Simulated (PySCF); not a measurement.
## Electronic structure of C5H11NOSi2 (SMILES Cc1ccoc1[SiH2]N[SiH3]) in real space

Input file:

```
{"job": {"kind": "nmr", "xc": "PBE0", "basis": "pcSseg-1"}, "charge": 0, "multiplicity": 1}
C     -2.277515     1.312632    -0.472183
C     -1.602579     0.046293    -0.065241
C     -2.044932    -1.281463    -0.372761
C     -1.131642    -2.124927     0.184716
O     -0.169994    -1.433003     0.809888
C     -0.444405    -0.097891     0.665582
Si     0.801130     1.085287     1.382578
N      2.372069     0.595289     0.823229
Si     2.766335    -0.443409    -0.520990
H     -3.268125     1.403581     0.001232
H     -2.434775     1.341638    -1.561674
H     -1.687627     2.194779    -0.190286
H     -2.929674    -1.564381    -0.939875
H     -1.043274    -3.208677     0.213427
H      0.805550     1.074665     2.878585
H      0.394235     2.459201     0.950238
H      3.157240     0.878685     1.403189
H      3.005172    -1.868656    -0.129778
H      4.021707     0.051236    -1.169273
H      1.647996    -0.398860    -1.506277
```

Launched as:

```sh
OMP_NUM_THREADS=1 python probes_run.py task.json out
```

Geometry: PBE0-D3(BJ)/def2-SVP.

Level of theory: PBE0/pcSseg-1, SCF density, gas phase, non-relativistic in PySCF 2.14.0.

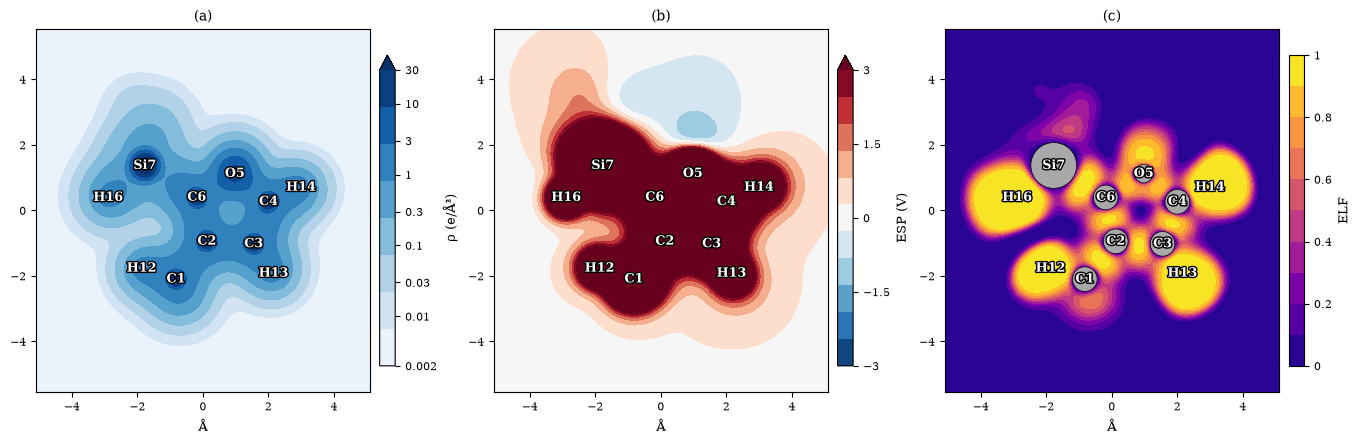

Figure 1. (a) total electron density; (b) molecular electrostatic potential; (c) electron localisation function on the plane of atoms O5, C6 and Si7. Grey discs cover the atomic cores in the ELF map.

### What does the map show?

The section cuts through C, O, Si and H sites. C–O (1.34 Å): ρ is about 2.4 e/Å³ halfway; the ELF peaks at about 0.90 between the atoms; a shared but strongly polarised pair. C–C (1.36 Å): the density is about 2.2 e/Å³ at the midpoint; the ELF peaks at about 0.95 between the atoms: localised, covalent bonding. C–Si (1.86 Å): the density is about 0.97 e/Å³ at the midpoint; the ELF peaks at about 1 between the atoms; localised, covalent bonding. C–C (1.43 Å): the density is about 1.9 e/Å³ at the midpoint; the ELF peaks at about 0.95 between the atoms: localised, covalent bonding. C–C (1.49 Å): the density is about 1.7 e/Å³ at the midpoint; the ELF peaks at about 0.95 between the atoms, as expected for a covalent bond. The ELF also peaks beside O5, away from the bonds: lone-pair regions. In this plane, outside the dense part of the molecule, the potential is most negative (−1.3 V) near O5.

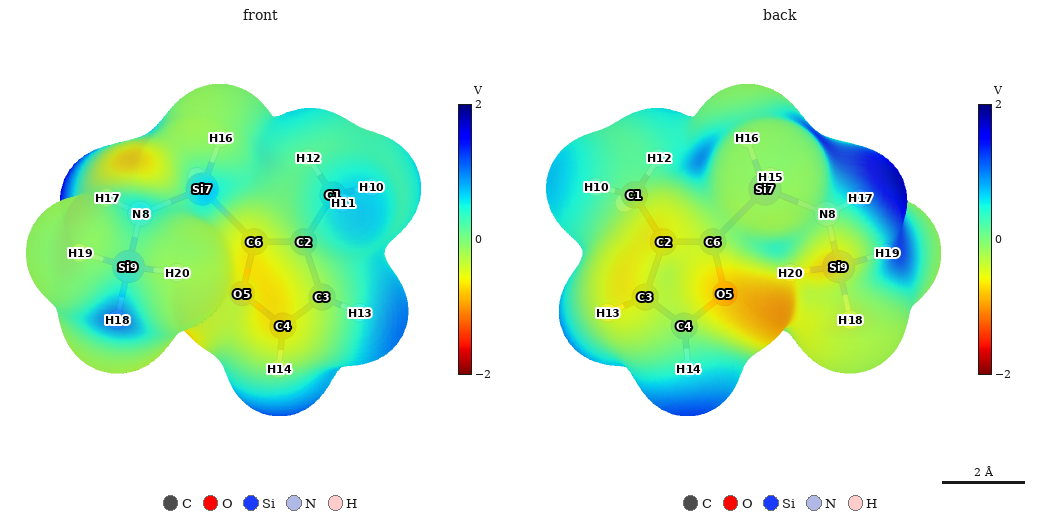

Figure 2. The electrostatic potential painted on the density surface at 0.002 e/bohr³, seen from the front and from behind; the colour scale runs from red (negative) to blue (positive).

### Describe the electrostatic potential map.

The most negative region (about −1.0 V, or −23 kcal/mol for a unit charge) lies over O5, the most positive (about +1.7 V, or +39 kcal/mol for a unit charge) over H17.

Timing: the PBE0/pcSseg-1 NMR shielding run behind this (20 atoms in its input) took 43 s (wall time) on one thread of Intel Xeon 6975P-C, with a peak memory of 1 GiB. The host was shared with other jobs.
